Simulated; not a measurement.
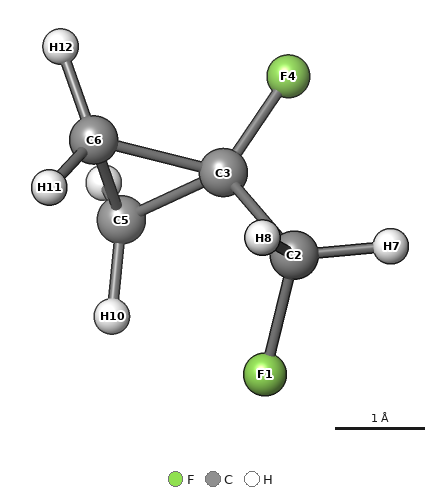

Fig. 1: The starting structure (ball-and-stick view, seen at a tilt; atoms are numbered from 1 in the order of the input).

Molecular dynamics, with input and output: C$_{4}$H$_{6}$F$_{2}$ (part 1 of 6)

- system: C$_{4}$H$_{6}$F$_{2}$, SMILES FCC1(F)CC1
- method: RKS BLYP-D4/STO-3G

It belongs to a series of runs on one base structure; here: dynamics from the last frame of an earlier run. Figures and captions count atoms from 1; the log counts them from 0 in places.

**Input file**
```yaml
crystal:
  periodic: [false, false, false]
  atoms:
    - { symbol: F, position_ang: [-1.285415, 1.310416, 0.965234] }
    - { symbol: C, position_ang: [-1.033382, -0.095651, 1.193983] }
    - { symbol: C, position_ang: [-0.111524, -0.558229, -0.054765] }
    - { symbol: F, position_ang: [-0.465337, -1.801286, -0.6226] }
    - { symbol: C, position_ang: [0.623727, 0.451441, -0.938558] }
    - { symbol: C, position_ang: [1.433015, -0.368285, 0.106695] }
    - { symbol: H, position_ang: [-2.010525, -0.601612, 1.236195] }
    - { symbol: H, position_ang: [-0.468935, -0.232233, 2.153455] }
    - { symbol: H, position_ang: [0.811436, 0.226747, -1.979972] }
    - { symbol: H, position_ang: [0.332385, 1.494758, -0.719564] }
    - { symbol: H, position_ang: [1.821569, 0.2494, 0.92273] }
    - { symbol: H, position_ang: [2.133626, -1.181357, -0.29121] }
basis:
  gaussian: { orbitals: STO-3G }
hamiltonian:
  xc: blyp
  dispersion: d4
md:
  timestep: 0.5
  n_steps: 266
  ensemble: nvt_langevin
  temperature: 400.0
  initial_velocities: maxwell_boltzmann
  seed: 975801
  friction: 0.02
scf:
  lower_state_search: "off"
```

Command:
```bash
dft run input.yaml --threads 1 --pin off --max-ram 2048MiB --backend cpu --events-out ev --progress --plain --runs-dir out
```

**Output**
```
Engine: dft, aarch64-unknown-linux-gnu
Functional definition: BLYP
  parameter beta = 0.0042
  parameter a = 0.04918
  parameter b = 0.132
  parameter c = 0.2533
  parameter d = 0.349
  exchange = b88_x(beta = beta)
  correlation = lyp_c(a = a, b = b, c = c, d = d)
these checks for a lower state are left out or cut short: stability, starts, cluster_reference, orbital_swaps, neighbouring_geometries, increment
560 factors; integrals over basis functions are off by at most 1.5e-5 eV
mean field evaluation 1: about -9542.4856 eV, gradient 1.5e1 eV
mean field evaluation 2: about -9541.2413 eV, gradient 2.7e1 eV
mean field evaluation 4: about -9543.1899 eV, gradient 4.6e-1 eV
mean field evaluation 8: about -9543.0065 eV, gradient 4.3e-2 eV
mean field evaluation 16: about -9543.0065 eV, gradient 3.1e-6 eV
mean field -9543.00651793 eV, -350.6990210517 hartree, gradient 3.1e-6 eV, S^2 0.000000; 0 other end points of the search recorded, 0 dependent functions left out
the calculation of the forces begins
reference -9543.00676703 eV, -350.6990302059 hartree; 24, 24 occupied and 12, 12 virtual orbitals, 560 factors
md step     0: t =     0.00 fs  T =   366.7 K  F+E_penalty+E_count = -9543.47168363 eV  E_kin = 0.568744 eV  (14 SCF iters)
these checks for a lower state are left out or cut short: stability, starts, cluster_reference, orbital_swaps, neighbouring_geometries, increment
560 factors; integrals over basis functions are off by at most 1.5e-5 eV
mean field -9543.01581427 eV, -350.6993626860 hartree, gradient 2.4e-6 eV, S^2 0.000000; 0 other end points of the search recorded, 0 dependent functions left out
the calculation of the forces begins
reference -9543.01606350 eV, -350.6993718451 hartree; 24, 24 occupied and 12, 12 virtual orbitals, 560 factors
md step     1: t =     0.50 fs  T =   365.5 K  F+E_penalty+E_count = -9543.48122994 eV  E_kin = 0.566949 eV  (18 SCF iters, 3 dispersion substeps)
[... from here on the SCF iterations and repeated set-up lines of each step are left out, up to the last step ...]
md step     2: t =     1.00 fs  T =   323.1 K  F+E_penalty+E_count = -9543.45798829 eV  E_kin = 0.501105 eV  (18 SCF iters, 3 dispersion substeps)
md step     3: t =     1.50 fs  T =   312.9 K  F+E_penalty+E_count = -9543.40775144 eV  E_kin = 0.485390 eV  (18 SCF iters, 3 dispersion substeps)
md step     4: t =     2.00 fs  T =   278.2 K  F+E_penalty+E_count = -9543.33732122 eV  E_kin = 0.431555 eV  (18 SCF iters, 3 dispersion substeps)
md step     5: t =     2.50 fs  T =   232.6 K  F+E_penalty+E_count = -9543.26295513 eV  E_kin = 0.360835 eV  (18 SCF iters, 3 dispersion substeps)
md step     6: t =     3.00 fs  T =   197.5 K  F+E_penalty+E_count = -9543.20612284 eV  E_kin = 0.306383 eV  (18 SCF iters, 3 dispersion substeps)
md step     7: t =     3.50 fs  T =   184.0 K  F+E_penalty+E_count = -9543.18482314 eV  E_kin = 0.285372 eV  (18 SCF iters, 3 dispersion substeps)
md step     8: t =     4.00 fs  T =   202.4 K  F+E_penalty+E_count = -9543.20674258 eV  E_kin = 0.313874 eV  (18 SCF iters, 3 dispersion substeps)
md step     9: t =     4.50 fs  T =   242.1 K  F+E_penalty+E_count = -9543.25644811 eV  E_kin = 0.375502 eV  (18 SCF iters, 3 dispersion substeps)
md step    10: t =     5.00 fs  T =   284.4 K  F+E_penalty+E_count = -9543.31251766 eV  E_kin = 0.441178 eV  (18 SCF iters, 3 dispersion substeps)
md step    11: t =     5.50 fs  T =   323.7 K  F+E_penalty+E_count = -9543.35874743 eV  E_kin = 0.502081 eV  (18 SCF iters, 3 dispersion substeps)
md step    12: t =     6.00 fs  T =   305.5 K  F+E_penalty+E_count = -9543.38212248 eV  E_kin = 0.473888 eV  (18 SCF iters, 3 dispersion substeps)
md step    13: t =     6.50 fs  T =   285.1 K  F+E_penalty+E_count = -9543.38118791 eV  E_kin = 0.442217 eV  (18 SCF iters, 3 dispersion substeps)
md step    14: t =     7.00 fs  T =   302.3 K  F+E_penalty+E_count = -9543.36303592 eV  E_kin = 0.468977 eV  (18 SCF iters, 3 dispersion substeps)
md step    15: t =     7.50 fs  T =   288.1 K  F+E_penalty+E_count = -9543.33946097 eV  E_kin = 0.446896 eV  (19 SCF iters, 3 dispersion substeps)
md step    16: t =     8.00 fs  T =   251.3 K  F+E_penalty+E_count = -9543.32768865 eV  E_kin = 0.389750 eV  (19 SCF iters, 3 dispersion substeps)
md step    17: t =     8.50 fs  T =   276.2 K  F+E_penalty+E_count = -9543.34305451 eV  E_kin = 0.428428 eV  (19 SCF iters, 3 dispersion substeps)
md step    18: t =     9.00 fs  T =   319.7 K  F+E_penalty+E_count = -9543.38592667 eV  E_kin = 0.495910 eV  (19 SCF iters, 3 dispersion substeps)
md step    19: t =     9.50 fs  T =   327.1 K  F+E_penalty+E_count = -9543.43736325 eV  E_kin = 0.507337 eV  (19 SCF iters, 3 dispersion substeps)
md step    20: t =    10.00 fs  T =   346.5 K  F+E_penalty+E_count = -9543.47701214 eV  E_kin = 0.537435 eV  (19 SCF iters, 3 dispersion substeps)
md step    21: t =    10.50 fs  T =   363.0 K  F+E_penalty+E_count = -9543.49239204 eV  E_kin = 0.563123 eV  (19 SCF iters, 3 dispersion substeps)
md step    22: t =    11.00 fs  T =   353.8 K  F+E_penalty+E_count = -9543.48291473 eV  E_kin = 0.548717 eV  (18 SCF iters, 3 dispersion substeps)
md step    23: t =    11.50 fs  T =   340.2 K  F+E_penalty+E_count = -9543.45580052 eV  E_kin = 0.527624 eV  (18 SCF iters, 3 dispersion substeps)
md step    24: t =    12.00 fs  T =   316.4 K  F+E_penalty+E_count = -9543.42003978 eV  E_kin = 0.490716 eV  (18 SCF iters, 3 dispersion substeps)
md step    25: t =    12.50 fs  T =   308.9 K  F+E_penalty+E_count = -9543.38924788 eV  E_kin = 0.479096 eV  (18 SCF iters, 3 dispersion substeps)
md step    26: t =    13.00 fs  T =   302.4 K  F+E_penalty+E_count = -9543.37431159 eV  E_kin = 0.468995 eV  (18 SCF iters, 3 dispersion substeps)
md step    27: t =    13.50 fs  T =   335.6 K  F+E_penalty+E_count = -9543.37679765 eV  E_kin = 0.520626 eV  (18 SCF iters, 3 dispersion substeps)
md step    28: t =    14.00 fs  T =   357.0 K  F+E_penalty+E_count = -9543.38601371 eV  E_kin = 0.553814 eV  (17 SCF iters, 3 dispersion substeps)
md step    29: t =    14.50 fs  T =   404.2 K  F+E_penalty+E_count = -9543.39582811 eV  E_kin = 0.626930 eV  (18 SCF iters, 3 dispersion substeps)
md step    30: t =    15.00 fs  T =   405.2 K  F+E_penalty+E_count = -9543.39979929 eV  E_kin = 0.628581 eV  (18 SCF iters, 3 dispersion substeps)
md step    31: t =    15.50 fs  T =   424.4 K  F+E_penalty+E_count = -9543.39148765 eV  E_kin = 0.658292 eV  (18 SCF iters, 3 dispersion substeps)
md step    32: t =    16.00 fs  T =   408.6 K  F+E_penalty+E_count = -9543.37089440 eV  E_kin = 0.633822 eV  (18 SCF iters, 3 dispersion substeps)
md step    33: t =    16.50 fs  T =   385.5 K  F+E_penalty+E_count = -9543.34238919 eV  E_kin = 0.598029 eV  (19 SCF iters, 3 dispersion substeps)
md step    34: t =    17.00 fs  T =   356.8 K  F+E_penalty+E_count = -9543.31417857 eV  E_kin = 0.553496 eV  (19 SCF iters, 3 dispersion substeps)
md step    35: t =    17.50 fs  T =   336.5 K  F+E_penalty+E_count = -9543.29589089 eV  E_kin = 0.521953 eV  (19 SCF iters, 3 dispersion substeps)
md step    36: t =    18.00 fs  T =   311.2 K  F+E_penalty+E_count = -9543.28801175 eV  E_kin = 0.482661 eV  (19 SCF iters, 3 dispersion substeps)
md step    37: t =    18.50 fs  T =   307.8 K  F+E_penalty+E_count = -9543.28875796 eV  E_kin = 0.477504 eV  (19 SCF iters, 3 dispersion substeps)
md step    38: t =    19.00 fs  T =   328.5 K  F+E_penalty+E_count = -9543.29544482 eV  E_kin = 0.509474 eV  (19 SCF iters, 3 dispersion substeps)
md step    39: t =    19.50 fs  T =   321.2 K  F+E_penalty+E_count = -9543.30479253 eV  E_kin = 0.498215 eV  (18 SCF iters, 3 dispersion substeps)
md step    40: t =    20.00 fs  T =   337.2 K  F+E_penalty+E_count = -9543.31373327 eV  E_kin = 0.523114 eV  (18 SCF iters, 3 dispersion substeps)
md step    41: t =    20.50 fs  T =   332.4 K  F+E_penalty+E_count = -9543.31304956 eV  E_kin = 0.515515 eV  (18 SCF iters, 3 dispersion substeps)
md step    42: t =    21.00 fs  T =   353.2 K  F+E_penalty+E_count = -9543.30298418 eV  E_kin = 0.547816 eV  (18 SCF iters, 3 dispersion substeps)
md step    43: t =    21.50 fs  T =   321.7 K  F+E_penalty+E_count = -9543.29485940 eV  E_kin = 0.498921 eV  (18 SCF iters, 3 dispersion substeps)
md step    44: t =    22.00 fs  T =   330.2 K  F+E_penalty+E_count = -9543.29849194 eV  E_kin = 0.512251 eV  (18 SCF iters, 3 dispersion substeps)
md step    45: t =    22.50 fs  T =   349.4 K  F+E_penalty+E_count = -9543.31223207 eV  E_kin = 0.541937 eV  (18 SCF iters, 3 dispersion substeps)
md step    46: t =    23.00 fs  T =   399.7 K  F+E_penalty+E_count = -9543.33245452 eV  E_kin = 0.619939 eV  (18 SCF iters, 3 dispersion substeps)
md step    47: t =    23.50 fs  T =   398.6 K  F+E_penalty+E_count = -9543.35503709 eV  E_kin = 0.618345 eV  (18 SCF iters, 3 dispersion substeps)
md step    48: t =    24.00 fs  T =   400.3 K  F+E_penalty+E_count = -9543.37738663 eV  E_kin = 0.620912 eV  (18 SCF iters, 3 dispersion substeps)
md step    49: t =    24.50 fs  T =   405.7 K  F+E_penalty+E_count = -9543.39720122 eV  E_kin = 0.629337 eV  (18 SCF iters, 3 dispersion substeps)
md step    50: t =    25.00 fs  T =   472.6 K  F+E_penalty+E_count = -9543.41393490 eV  E_kin = 0.732990 eV  (18 SCF iters, 3 dispersion substeps)
md step    51: t =    25.50 fs  T =   484.4 K  F+E_penalty+E_count = -9543.42398319 eV  E_kin = 0.751415 eV  (18 SCF iters, 3 dispersion substeps)
md step    52: t =    26.00 fs  T =   480.2 K  F+E_penalty+E_count = -9543.42553140 eV  E_kin = 0.744853 eV  (18 SCF iters, 3 dispersion substeps)
md step    53: t =    26.50 fs  T =   479.9 K  F+E_penalty+E_count = -9543.41969447 eV  E_kin = 0.744426 eV  (17 SCF iters, 3 dispersion substeps)
md step    54: t =    27.00 fs  T =   482.8 K  F+E_penalty+E_count = -9543.41122758 eV  E_kin = 0.748811 eV  (17 SCF iters, 3 dispersion substeps)
md step    55: t =    27.50 fs  T =   500.4 K  F+E_penalty+E_count = -9543.40700413 eV  E_kin = 0.776127 eV  (17 SCF iters, 3 dispersion substeps)
md step    56: t =    28.00 fs  T =   498.3 K  F+E_penalty+E_count = -9543.40875434 eV  E_kin = 0.772970 eV  (18 SCF iters, 3 dispersion substeps)
md step    57: t =    28.50 fs  T =   491.2 K  F+E_penalty+E_count = -9543.40931696 eV  E_kin = 0.761946 eV  (18 SCF iters, 3 dispersion substeps)
md step    58: t =    29.00 fs  T =   452.0 K  F+E_penalty+E_count = -9543.40185177 eV  E_kin = 0.701096 eV  (18 SCF iters, 3 dispersion substeps)
md step    59: t =    29.50 fs  T =   408.7 K  F+E_penalty+E_count = -9543.38654166 eV  E_kin = 0.634013 eV  (18 SCF iters, 3 dispersion substeps)
md step    60: t =    30.00 fs  T =   416.7 K  F+E_penalty+E_count = -9543.36280602 eV  E_kin = 0.646366 eV  (18 SCF iters, 3 dispersion substeps)
md step    61: t =    30.50 fs  T =   381.9 K  F+E_penalty+E_count = -9543.33079645 eV  E_kin = 0.592346 eV  (18 SCF iters, 3 dispersion substeps)
md step    62: t =    31.00 fs  T =   340.1 K  F+E_penalty+E_count = -9543.29711840 eV  E_kin = 0.527512 eV  (18 SCF iters, 3 dispersion substeps)
md step    63: t =    31.50 fs  T =   344.1 K  F+E_penalty+E_count = -9543.26636473 eV  E_kin = 0.533769 eV  (18 SCF iters, 3 dispersion substeps)
md step    64: t =    32.00 fs  T =   318.1 K  F+E_penalty+E_count = -9543.24468916 eV  E_kin = 0.493349 eV  (18 SCF iters, 3 dispersion substeps)
md step    65: t =    32.50 fs  T =   321.6 K  F+E_penalty+E_count = -9543.24030089 eV  E_kin = 0.498801 eV  (18 SCF iters, 3 dispersion substeps)
md step    66: t =    33.00 fs  T =   344.8 K  F+E_penalty+E_count = -9543.25357703 eV  E_kin = 0.534798 eV  (18 SCF iters, 3 dispersion substeps)
md step    67: t =    33.50 fs  T =   360.3 K  F+E_penalty+E_count = -9543.27725687 eV  E_kin = 0.558880 eV  (18 SCF iters, 3 dispersion substeps)
md step    68: t =    34.00 fs  T =   392.2 K  F+E_penalty+E_count = -9543.30262231 eV  E_kin = 0.608292 eV  (18 SCF iters, 3 dispersion substeps)
md step    69: t =    34.50 fs  T =   415.1 K  F+E_penalty+E_count = -9543.31942098 eV  E_kin = 0.643932 eV  (18 SCF iters, 3 dispersion substeps)
md step    70: t =    35.00 fs  T =   422.5 K  F+E_penalty+E_count = -9543.32230518 eV  E_kin = 0.655344 eV  (18 SCF iters, 3 dispersion substeps)
md step    71: t =    35.50 fs  T =   384.3 K  F+E_penalty+E_count = -9543.31415998 eV  E_kin = 0.596055 eV  (20 SCF iters, 3 dispersion substeps)
md step    72: t =    36.00 fs  T =   394.5 K  F+E_penalty+E_count = -9543.29754786 eV  E_kin = 0.611880 eV  (20 SCF iters, 3 dispersion substeps)
md step    73: t =    36.50 fs  T =   360.3 K  F+E_penalty+E_count = -9543.27493520 eV  E_kin = 0.558849 eV  (20 SCF iters, 3 dispersion substeps)
md step    74: t =    37.00 fs  T =   373.0 K  F+E_penalty+E_count = -9543.25114932 eV  E_kin = 0.578571 eV  (20 SCF iters, 3 dispersion substeps)
md step    75: t =    37.50 fs  T =   357.7 K  F+E_penalty+E_count = -9543.23227975 eV  E_kin = 0.554824 eV  (20 SCF iters, 3 dispersion substeps)
md step    76: t =    38.00 fs  T =   327.3 K  F+E_penalty+E_count = -9543.21908359 eV  E_kin = 0.507656 eV  (20 SCF iters, 3 dispersion substeps)
md step    77: t =    38.50 fs  T =   330.7 K  F+E_penalty+E_count = -9543.21135626 eV  E_kin = 0.512990 eV  (20 SCF iters, 3 dispersion substeps)
md step    78: t =    39.00 fs  T =   305.2 K  F+E_penalty+E_count = -9543.21109010 eV  E_kin = 0.473360 eV  (20 SCF iters, 3 dispersion substeps)
md step    79: t =    39.50 fs  T =   328.5 K  F+E_penalty+E_count = -9543.21069810 eV  E_kin = 0.509534 eV  (20 SCF iters, 3 dispersion substeps)
md step    80: t =    40.00 fs  T =   317.8 K  F+E_penalty+E_count = -9543.19989672 eV  E_kin = 0.492992 eV  (20 SCF iters, 3 dispersion substeps)
md step    81: t =    40.50 fs  T =   309.6 K  F+E_penalty+E_count = -9543.17446520 eV  E_kin = 0.480254 eV  (20 SCF iters, 3 dispersion substeps)
md step    82: t =    41.00 fs  T =   290.4 K  F+E_penalty+E_count = -9543.14075206 eV  E_kin = 0.450447 eV  (20 SCF iters, 3 dispersion substeps)
md step    83: t =    41.50 fs  T =   250.8 K  F+E_penalty+E_count = -9543.11638393 eV  E_kin = 0.388967 eV  (20 SCF iters, 3 dispersion substeps)
md step    84: t =    42.00 fs  T =   251.6 K  F+E_penalty+E_count = -9543.10999607 eV  E_kin = 0.390292 eV  (20 SCF iters, 3 dispersion substeps)
md step    85: t =    42.50 fs  T =   253.4 K  F+E_penalty+E_count = -9543.12222301 eV  E_kin = 0.393108 eV  (20 SCF iters, 3 dispersion substeps)
md step    86: t =    43.00 fs  T =   281.7 K  F+E_penalty+E_count = -9543.14526806 eV  E_kin = 0.436877 eV  (20 SCF iters, 3 dispersion substeps)
md step    87: t =    43.50 fs  T =   293.9 K  F+E_penalty+E_count = -9543.16621103 eV  E_kin = 0.455874 eV  (20 SCF iters, 3 dispersion substeps)
md step    88: t =    44.00 fs  T =   295.2 K  F+E_penalty+E_count = -9543.18009723 eV  E_kin = 0.457836 eV  (20 SCF iters, 3 dispersion substeps)
md step    89: t =    44.50 fs  T =   299.0 K  F+E_penalty+E_count = -9543.18686248 eV  E_kin = 0.463793 eV  (20 SCF iters, 3 dispersion substeps)
md step    90: t =    45.00 fs  T =   301.5 K  F+E_penalty+E_count = -9543.18428454 eV  E_kin = 0.467641 eV  (20 SCF iters, 3 dispersion substeps)
md step    91: t =    45.50 fs  T =   323.8 K  F+E_penalty+E_count = -9543.17392074 eV  E_kin = 0.502330 eV  (20 SCF iters, 3 dispersion substeps)
md step    92: t =    46.00 fs  T =   329.5 K  F+E_penalty+E_count = -9543.15830763 eV  E_kin = 0.511094 eV  (20 SCF iters, 3 dispersion substeps)
md step    93: t =    46.50 fs  T =   310.3 K  F+E_penalty+E_count = -9543.14350409 eV  E_kin = 0.481269 eV  (20 SCF iters, 3 dispersion substeps)
md step    94: t =    47.00 fs  T =   330.9 K  F+E_penalty+E_count = -9543.13732299 eV  E_kin = 0.513270 eV  (20 SCF iters, 3 dispersion substeps)
md step    95: t =    47.50 fs  T =   344.7 K  F+E_penalty+E_count = -9543.14082563 eV  E_kin = 0.534735 eV  (20 SCF iters, 3 dispersion substeps)
md step    96: t =    48.00 fs  T =   362.3 K  F+E_penalty+E_count = -9543.15773588 eV  E_kin = 0.561951 eV  (20 SCF iters, 3 dispersion substeps)
md step    97: t =    48.50 fs  T =   370.3 K  F+E_penalty+E_count = -9543.18520055 eV  E_kin = 0.574366 eV  (20 SCF iters, 3 dispersion substeps)
md step    98: t =    49.00 fs  T =   358.2 K  F+E_penalty+E_count = -9543.21024098 eV  E_kin = 0.555548 eV  (19 SCF iters, 3 dispersion substeps)
md step    99: t =    49.50 fs  T =   362.6 K  F+E_penalty+E_count = -9543.22915121 eV  E_kin = 0.562397 eV  (19 SCF iters, 3 dispersion substeps)
md step   100: t =    50.00 fs  T =   343.2 K  F+E_penalty+E_count = -9543.24379889 eV  E_kin = 0.532421 eV  (20 SCF iters, 3 dispersion substeps)
md step   101: t =    50.50 fs  T =   327.3 K  F+E_penalty+E_count = -9543.25959851 eV  E_kin = 0.507604 eV  (19 SCF iters, 3 dispersion substeps)
md step   102: t =    51.00 fs  T =   343.3 K  F+E_penalty+E_count = -9543.28143754 eV  E_kin = 0.532486 eV  (18 SCF iters, 3 dispersion substeps)
md step   103: t =    51.50 fs  T =   371.0 K  F+E_penalty+E_count = -9543.31155641 eV  E_kin = 0.575416 eV  (18 SCF iters, 3 dispersion substeps)
md step   104: t =    52.00 fs  T =   401.7 K  F+E_penalty+E_count = -9543.34862045 eV  E_kin = 0.623039 eV  (18 SCF iters, 3 dispersion substeps)
md step   105: t =    52.50 fs  T =   381.6 K  F+E_penalty+E_count = -9543.38418500 eV  E_kin = 0.591861 eV  (18 SCF iters, 3 dispersion substeps)
md step   106: t =    53.00 fs  T =   429.7 K  F+E_penalty+E_count = -9543.41725116 eV  E_kin = 0.666445 eV  (18 SCF iters, 3 dispersion substeps)
md step   107: t =    53.50 fs  T =   415.5 K  F+E_penalty+E_count = -9543.44351408 eV  E_kin = 0.644546 eV  (18 SCF iters, 3 dispersion substeps)
md step   108: t =    54.00 fs  T =   422.2 K  F+E_penalty+E_count = -9543.45756693 eV  E_kin = 0.654925 eV  (18 SCF iters, 3 dispersion substeps)
md step   109: t =    54.50 fs  T =   450.5 K  F+E_penalty+E_count = -9543.46055271 eV  E_kin = 0.698812 eV  (18 SCF iters, 3 dispersion substeps)
md step   110: t =    55.00 fs  T =   441.0 K  F+E_penalty+E_count = -9543.45462464 eV  E_kin = 0.683969 eV  (18 SCF iters, 3 dispersion substeps)
md step   111: t =    55.50 fs  T =   407.7 K  F+E_penalty+E_count = -9543.44136740 eV  E_kin = 0.632422 eV  (18 SCF iters, 3 dispersion substeps)
md step   112: t =    56.00 fs  T =   364.1 K  F+E_penalty+E_count = -9543.42532551 eV  E_kin = 0.564699 eV  (18 SCF iters, 3 dispersion substeps)
md step   113: t =    56.50 fs  T =   382.1 K  F+E_penalty+E_count = -9543.40947188 eV  E_kin = 0.592650 eV  (19 SCF iters, 3 dispersion substeps)
md step   114: t =    57.00 fs  T =   346.9 K  F+E_penalty+E_count = -9543.39166128 eV  E_kin = 0.538115 eV  (19 SCF iters, 3 dispersion substeps)
md step   115: t =    57.50 fs  T =   354.0 K  F+E_penalty+E_count = -9543.37575497 eV  E_kin = 0.549032 eV  (20 SCF iters, 3 dispersion substeps)
md step   116: t =    58.00 fs  T =   350.3 K  F+E_penalty+E_count = -9543.35776369 eV  E_kin = 0.543391 eV  (20 SCF iters, 3 dispersion substeps)
md step   117: t =    58.50 fs  T =   324.9 K  F+E_penalty+E_count = -9543.33240641 eV  E_kin = 0.504022 eV  (20 SCF iters, 3 dispersion substeps)
md step   118: t =    59.00 fs  T =   310.8 K  F+E_penalty+E_count = -9543.30409003 eV  E_kin = 0.482015 eV  (20 SCF iters, 3 dispersion substeps)
md step   119: t =    59.50 fs  T =   301.2 K  F+E_penalty+E_count = -9543.27735046 eV  E_kin = 0.467245 eV  (20 SCF iters, 3 dispersion substeps)
md step   120: t =    60.00 fs  T =   273.9 K  F+E_penalty+E_count = -9543.25167046 eV  E_kin = 0.424790 eV  (20 SCF iters, 3 dispersion substeps)
md step   121: t =    60.50 fs  T =   247.6 K  F+E_penalty+E_count = -9543.23125478 eV  E_kin = 0.384090 eV  (20 SCF iters, 3 dispersion substeps)
md step   122: t =    61.00 fs  T =   208.2 K  F+E_penalty+E_count = -9543.22416862 eV  E_kin = 0.322953 eV  (20 SCF iters, 3 dispersion substeps)
md step   123: t =    61.50 fs  T =   207.3 K  F+E_penalty+E_count = -9543.23984225 eV  E_kin = 0.321475 eV  (20 SCF iters, 3 dispersion substeps)
md step   124: t =    62.00 fs  T =   250.6 K  F+E_penalty+E_count = -9543.27027139 eV  E_kin = 0.388703 eV  (20 SCF iters, 3 dispersion substeps)
```

Timing: the BLYP-D4/STO-3G dynamics run behind this (12 atoms in its input) took 13 min of wall time on one thread of Arm Neoverse N1, with a peak memory of 0.083 GiB. The host was shared, and the program was a development build.
